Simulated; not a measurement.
# Relaxation around Sn on the Ga site in GaN

Sn on the Ga site in GaN, a crystal with space group F4̄3m: neutral, in a supercell of 54 atoms whose total spin moment was set to 1 μB. The atoms were relaxed with r²SCAN.

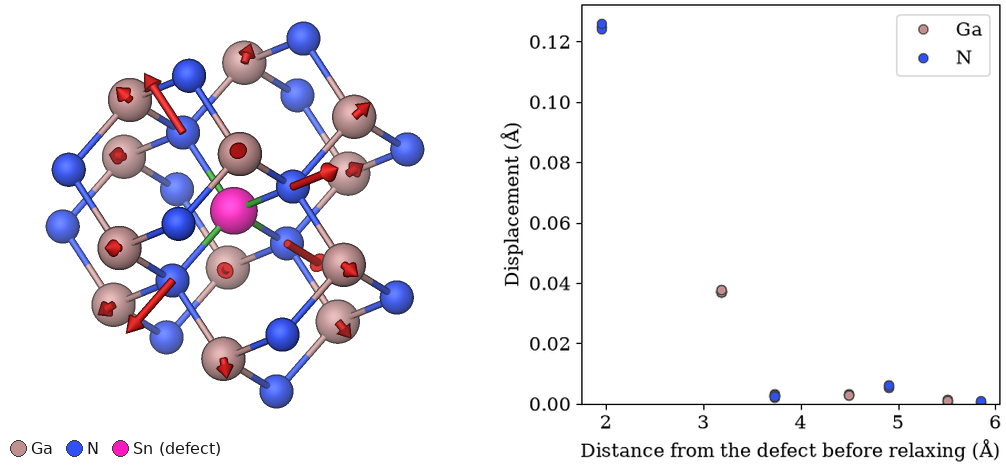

Left: the surroundings of the defect before relaxing, with arrows 12 times as long as the displacements. Right: how far each other atom moves.

The nearest neighbours of the Sn atom are four N. Their distance from it grows from 1.95 to 2.07 Å on average. The largest displacement of another atom is 0.13 Å; beyond 4.8 Å, half the shortest distance between a defect and its periodic image, no atom moves by more than 0.01 Å.

Cost of the run (relaxation of atoms, r2SCAN, spin-polarised, Ga26SnN27, 54 atoms, k-mesh 2×2×2, cutoff 500 eV): 11 min of wall time on 4 threads of Arm Neoverse V2, shared host.
